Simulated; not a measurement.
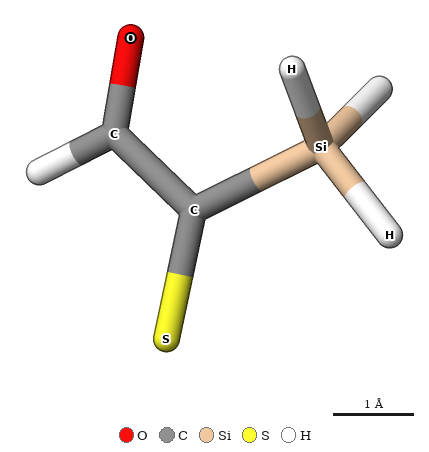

This is the input geometry for a relaxation of C2H4OSSi. Style: stick. Shown from a free direction.

The start comes from PBE-D4/def2-SVP.

Method: RKS PBE0-D4/def2-TZVP.

The input:
```yaml
crystal:
  periodic: [false, false, false]
  atoms:
    - {symbol: O, position_ang: [-0.720258, 1.014712, 1.644351]}
    - {symbol: C, position_ang: [-1.316157, 0.352990, 0.811502]}
    - {symbol: C, position_ang: [-0.603998, -0.318344, -0.329144]}
    - {symbol: Si, position_ang: [1.298371, -0.071186, -0.378052]}
    - {symbol: S, position_ang: [-1.470725, -1.189909, -1.418152]}
    - {symbol: H, position_ang: [-2.434363, 0.198196, 0.832628]}
    - {symbol: H, position_ang: [1.823988, -0.810453, -1.571086]}
    - {symbol: H, position_ang: [1.606892, 1.395173, -0.493677]}
    - {symbol: H, position_ang: [1.904750, -0.617379, 0.884530]}
basis:
  gaussian: {orbitals: def2-TZVP}
hamiltonian: {xc: pbe0, dispersion: d4}
relax: {f_tol: 0.005, max_steps: 150}
```

Command:
```bash
dft run in.yaml --threads 4 --pin off --events-out ev --progress --plain --max-ram 10444MiB
```

Predict the outcome.

The energy falls by 0.054 eV in 4 accepted moves (5 points after the start). The largest force component goes from 1 to 0.0013 eV/Å. The line search rejected the trial step at point 2 of the run, counted from 0. The largest move after the best rigid fit is that of S5, 0.043 Å. By element the largest moves are S 0.043 Å, H 0.030 Å, O 0.019 Å, C 0.018 Å, Si 0.005 Å. Near-neighbour distances that change, for instance: C3–S5 1.642 → 1.615 Å, C2–H6 1.129 → 1.108 Å, C3–Si4 1.919 → 1.898 Å, Si4–H7 1.499 → 1.481 Å.

History of the run:

| step | E − E(0), eV | largest force component, eV/Å | note |
| --- | --- | --- | --- |
| 0 | 0.0000 | 1.0300 |  |
| 1 | -0.0482 | 0.3386 |  |
| 2 | -0.0445 | 0.4197 | rejected |
| 3 | -0.0535 | 0.0237 |  |
| 4 | -0.0535 | 0.0121 |  |
| 5 | -0.0535 | 0.0013 |  |

The structure at the end:

```xyz
9

O    -0.7298    1.0027    1.6326
C    -1.3100    0.3506    0.8056
C    -0.5883   -0.3131   -0.3226
Si    1.2937   -0.0716   -0.3776
S    -1.4423   -1.1696   -1.3924
H    -2.4070    0.1974    0.8207
H     1.7998   -0.8055   -1.5597
H     1.5883    1.3778   -0.4938
H     1.8841   -0.6150    0.8702
```

Run time: the PBE0-D4/def2-TZVP relaxation behind this (9 atoms in its input) needed 22 s on 4 threads of Arm Neoverse V2. The host was shared, and the program was a development build.
